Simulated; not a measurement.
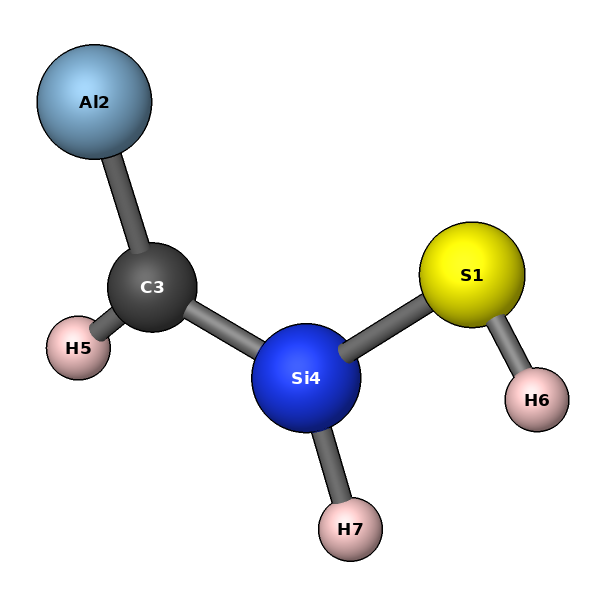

The questions are on Mulliken charges. The geometry was computed by an optimisation with PBE0-D4/def2-TZVP. No frequency run is at hand to confirm it as a minimum. Method: RKS PBE0-D4/def2-TZVP.

**Which atom carries the highest charge (most positive or least negative)?**

Si4 (0.27 e).

**And the lowest?**

C3 (−0.47 e).

List the Mulliken charges.

```json
{"atom": "S1", "value (e)": "−0.27"}
{"atom": "Al2", "value (e)": "0.14"}
{"atom": "C3", "value (e)": "−0.47"}
{"atom": "Si4", "value (e)": "0.27"}
{"atom": "H5", "value (e)": "0.14"}
{"atom": "H6", "value (e)": "0.18"}
{"atom": "H7", "value (e)": "0.01"}
```

Mulliken values depend strongly on the basis set and can even reverse the polarity of a bond.

Timing: the PBE0-D4/def2-TZVP run behind this (7 atoms in its input) needed 81 s of wall time on 2 threads of Arm Neoverse V2. The host was shared with other jobs. The program was a development build.
